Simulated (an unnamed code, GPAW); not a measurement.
# STM contrast on Ta2NS2 MXene monolayer, part 2 of 3

Wanted: filled- and empty-state images of Ta2NS2 MXene monolayer, with its work function.

GPAW 26.7.0 and the unnamed code; unnamed-code plane waves; layer without images along its normal, relaxation of atoms and in-plane cell (the session's first sound run).

So far. Step 2 (Relaxation): The relaxation lowered the energy of the cell by 0.851 eV.

### Step 3. The slab's potential

The work function is the vacuum plateau of the electrostatic potential less the Fermi level; a dipole layer lets the two faces have plateaus of their own.

This step: GPAW, PAW setups; slab in vacuum (GPAW 26.7.0).

The cell differs from the one that the last finished run ended in (c 36.088 → 23.449 Å).

The input, run.py:

```python
import json
import numpy as np
from ase import Atoms
from ase.dft.stm import STM
from gpaw import GPAW, PW

slab = Atoms(
    ['S', 'Ta', 'N', 'Ta', 'S'],
    positions=[
        [0.00000, 1.91272, 9.00000],
        [1.65647, 0.95636, 10.58639],
        [0.00000, -0.00000, 11.72456],
        [0.00000, 1.91272, 12.86274],
        [1.65647, 0.95636, 14.44913]],
    cell=[[3.31293, 0.0, 0.0], [-1.65647, 2.86908, -0.0], [0.0, 0.0, 23.4491]],
    pbc=[True, True, False],
    magmoms=[0.0, 1.0, 0.0, 1.0, 0.0])

slab.calc = GPAW(mode=PW(500), xc='PBE', kpts={'size': (12, 12, 1), 'gamma': True},
                 occupations={'name': 'fermi-dirac', 'width': 0.05}, nbands='160%',
                 convergence={'density': 1e-05}, maxiter=200,
                 poissonsolver={'dipolelayer': 'xy'},
                 symmetry={'tolerance': 1e-3}, txt='slab.txt')
result = {}
energy = slab.get_potential_energy()
fermi = slab.calc.get_fermi_level()
v = slab.calc.get_electrostatic_potential().mean((0, 1)) - fermi
n = slab.calc.get_pseudo_density().mean((0, 1))
L = slab.cell[2, 2]
z = np.arange(len(v)) * L / len(v)
low, high = slab.positions[:, 2].min(), slab.positions[:, 2].max()
below, above = np.interp([low - 6.8, high + 6.8], z, v)
slopes = [np.interp(x, z, np.gradient(v, z)) for x in (low - 6.8, high + 6.8)]
eps = np.array([[slab.calc.get_eigenvalues(k, s) for k in range(len(slab.calc.get_ibz_k_points()))]
                for s in range(slab.calc.get_number_of_spins())]) - fermi
top, bottom = eps[eps < 0].max(), eps[eps > 0].min()
dipole = slab.get_dipole_moment()[2]
print(f'energy {energy:.4f} eV, Fermi level {fermi:.4f} eV, dipole {dipole:.5f} e A')
print(f'potential 6.8 A off the faces, from the Fermi level: lower {below:.4f} eV, upper {above:.4f} eV')
print(f'slope of the potential there: lower {slopes[0]:.5f}, upper {slopes[1]:.5f} eV/A')
print(f'nearest levels on the mesh: {top:.4f} and {bottom:.4f} eV')
print('magnetic moment', round(slab.get_magnetic_moment(), 3))
result.update(energy=energy, fermi=fermi, dipole=dipole, below=below, above=above, slopes=slopes, edges=[top, bottom],
              z=z.tolist(), v=v.tolist(), n=n.tolist(), positions=slab.positions.tolist(),
              forces=slab.get_forces(apply_constraint=False).tolist(), moments=slab.get_magnetic_moments().tolist())

# Images need the states of the whole zone, up to time reversal
slab.calc = slab.calc.fixed_density(symmetry={'point_group': False}, txt='states.txt',
                                    convergence={'bands': 'CBM+1.8'})
stm = STM(slab)
result['stm'] = []
for bias in [-2.0, -1.0, 1.5]:
    height = high + 3.0
    current = stm.get_averaged_current(bias, height)
    x, y, h = stm.scan(bias, current)
    i, f = divmod(height / L * stm.ldos.shape[2], 1)
    I = abs((1 - f) * stm.ldos[:, :, int(i)] + f * stm.ldos[:, :, int(i) + 1])
    print(f'bias {bias} V: mean current at 3.0 A {current:.4e}, corrugation {np.ptp(h):.4f} A')
    result['stm'].append(dict(bias=bias, current=current, h=(h - high).tolist(), I=I.tolist()))
json.dump(result, open('result.json', 'w'))
```

The run is started by

```bash
$ OMP_NUM_THREADS=1 OPENBLAS_NUM_THREADS=1 python run.py
```

The program printed:

```text
energy -40.9424 eV, Fermi level 0.2276 eV, dipole 0.00043 e A
potential 6.8 A off the faces, from the Fermi level: lower 5.1043 eV, upper 5.0956 eV
slope of the potential there: lower -0.00019, upper 0.00019 eV/A
nearest levels on the mesh: -0.0353 and 0.1406 eV
magnetic moment 0.0
bias -2.0 V: mean current at 3.0 A 4.7965e-05, corrugation 0.4145 A
bias -1.0 V: mean current at 3.0 A 2.1176e-05, corrugation 0.3489 A
bias 1.5 V: mean current at 3.0 A 9.9677e-05, corrugation 0.2157 A
```

This step gave:

```
dipole along the normal                    : 4.26e-4 e·Å
levels nearest the Fermi level on the mesh : -0.03534, 0.1406 eV from the Fermi level
upper work function                        : 5.096 eV
lower work function                        : 5.104 eV
corrugation -2                             : 0.4145 Å
corrugation -1                             : 0.3489 Å
corrugation 1.5                            : 0.2157 Å
sum of the site moments                    : 0 μB
```

The electrostatic potential energy of an electron (without an applied field's), less the Fermi level, planar mean oscillates, so the rows of the table below give means over windows of 1.69 Å about each position, cut where the curve ends. Its maxima inside the range that stand out by 2 % of the span (Å: eV): 9.7: -6.31, 11.3: -10.4, 12.1: -10.4, 13.8: -6.32. Its minima: 9.0: -17.5, 10.6: -22.1, 11.7: -14.4, 12.9: -22.1, 14.4: -17.5.

Table of electrostatic potential energy of an electron (without an applied field's), less the Fermi level, planar mean by z; means over each step:

| z (Å) | electrostatic potential energy of an electron (without an applied field's), less the Fermi level, planar mean (eV) |
| --- | --- |
| 0.84 | 5.10 |
| 2.54 | 5.10 |
| 4.23 | 5.10 |
| 5.92 | 5.10 |
| 7.61 | 3.59 |
| 9.30 | -10.5 |
| 10.99 | -15.9 |
| 12.68 | -15.6 |
| 14.37 | -9.23 |
| 16.05 | 4.31 |
| 17.75 | 5.09 |
| 19.44 | 5.10 |
| 21.12 | 5.10 |
| 22.82 | 5.10 |

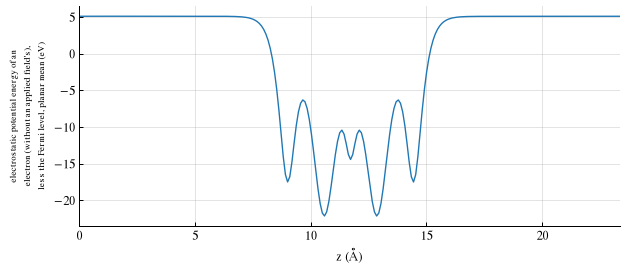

Electrostatic potential energy of an electron (without an applied field's), less the Fermi level, planar mean against z.

The pseudo valence density, planar mean by z:

| z (Å) | pseudo valence density, planar mean (e/Å³) |
| --- | --- |
| 5.0 | 8.8e-6 |
| 7.5 | 0.0227 |
| 10.0 | 0.548 |
| 12.5 | 0.876 |
| 15.0 | 0.310 |
| 17.5 | 1.6e-4 |
| 20.0 | 0 |

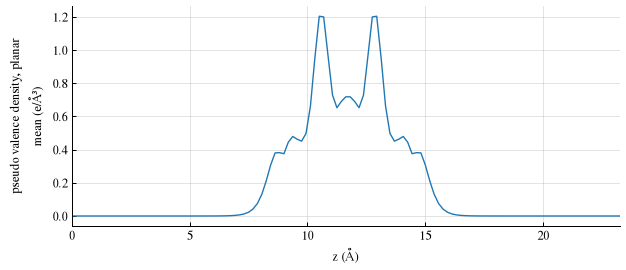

Pseudo valence density, planar mean against z.

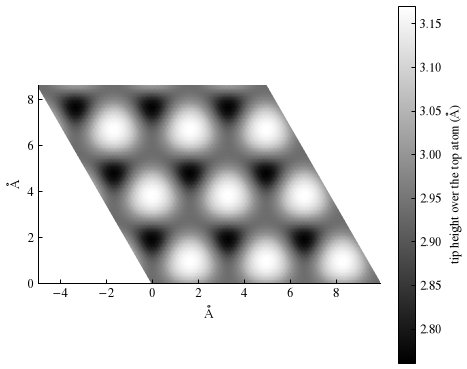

Tip height over the top atom over a1 and a2. Sample bias -2 V, constant current at the mean current 3.0 Å over the top atom. The cell is repeated, with its origin at the lower left corner.

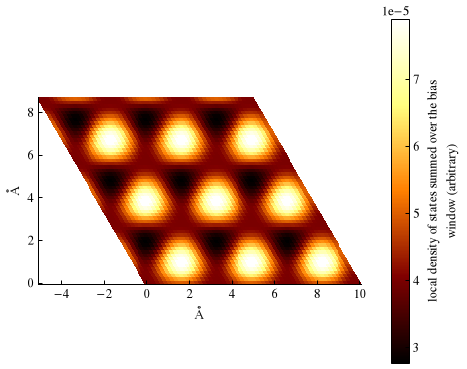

Local density of states summed over the bias window over a1 and a2. Sample bias -2 V, constant height 3.0 Å over the top atom. The cell is repeated, with its origin at the lower left corner.

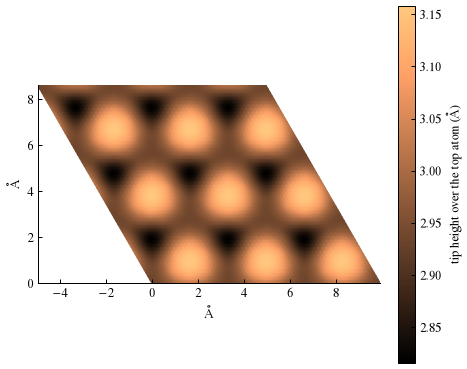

Tip height over the top atom over a1 and a2. Sample bias -1 V, constant current at the mean current 3.0 Å over the top atom. The cell is repeated, with its origin at the lower left corner.

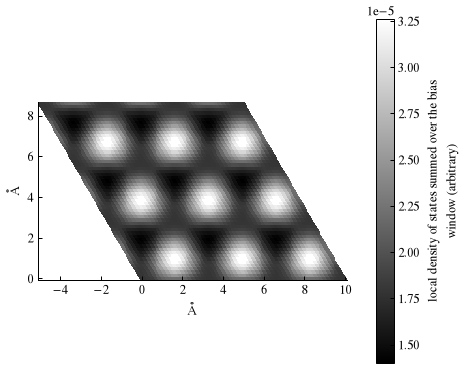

Local density of states summed over the bias window over a1 and a2. Sample bias -1 V, constant height 3.0 Å over the top atom. The cell is repeated, with its origin at the lower left corner.

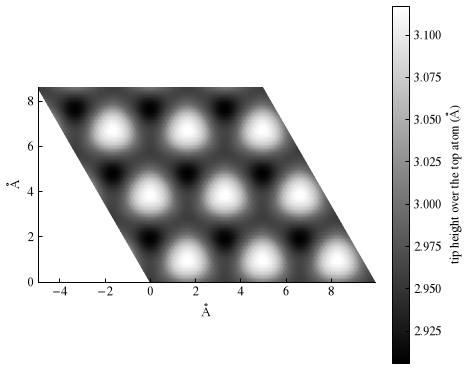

Tip height over the top atom over a1 and a2. Sample bias 1.5 V, constant current at the mean current 3.0 Å over the top atom. The cell is repeated, with its origin at the lower left corner.

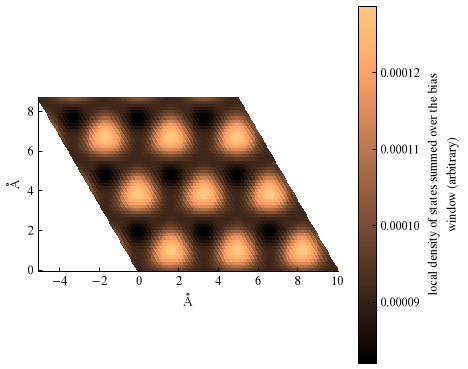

Local density of states summed over the bias window over a1 and a2. Sample bias 1.5 V, constant height 3.0 Å over the top atom. The cell is repeated, with its origin at the lower left corner.

The potential is flat to 1.9e-4 eV/Å where it is read, so the vacuum is wide enough. The geometry is the other program's minimum; here the largest force on a free atom is 0.038 eV/Å.

(Part 2 of 3 ends here.)

[Logs are printed without paths, hosts, clocks, repeated set-up lines and the standing remarks that a program may print on its own settings, such as how far it seeks lower states.]

[Hosts, paths, dates, database ids (printed as entryN), source tags and the programs' standing remarks are cut or masked in the printed files.]
